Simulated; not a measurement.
# PdS₂: electron bands

A single layer of PdS₂ with a hexagonal cell, 2.5 Å from its lowest to its highest nuclei, with a = 3.511 Å in the plane. The bands below were taken from a PBE calculation by the program (a plane-wave cutoff of 420 eV and 6 × 6 × 1 k-points). Dots are the computed points. Zero is the top of the valence band.

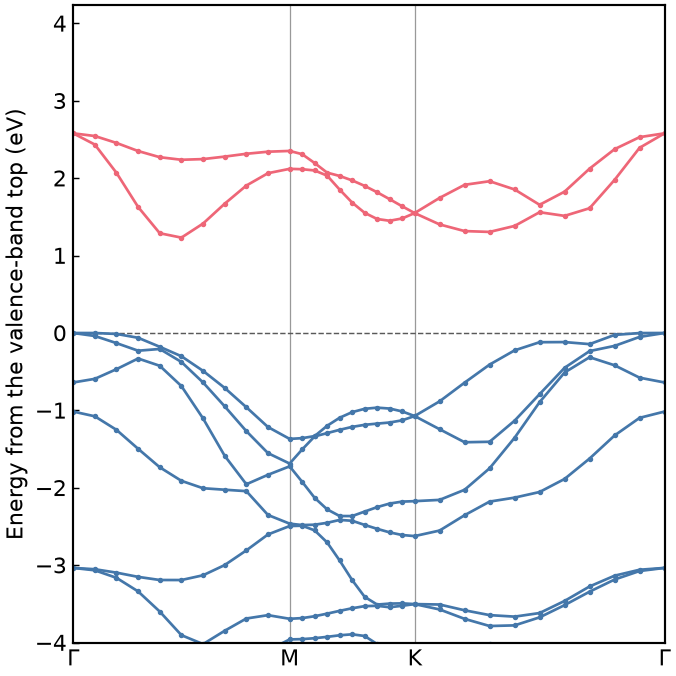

**Where on the path is the highest filled state?** At Γ.

**Where does the lowest empty state lie?** Between Γ and M (about 50 % of the way from Γ).

**Is the gap on this path direct, and how large is it?** Indirect, 1.23 eV; the smallest vertical gap is 1.47 eV.

PBE as a rule gives too small a gap, so the measured one is probably larger. The run leaves out spin–orbit coupling, which splits some of these bands by up to a few tenths of an eV.

The run (SCF and bands, PBE, PdS2, 3 atoms, k-mesh 6×6×1, cutoff 420 eV) took 2.1 s on 4 threads of Arm Neoverse V1, shared host.
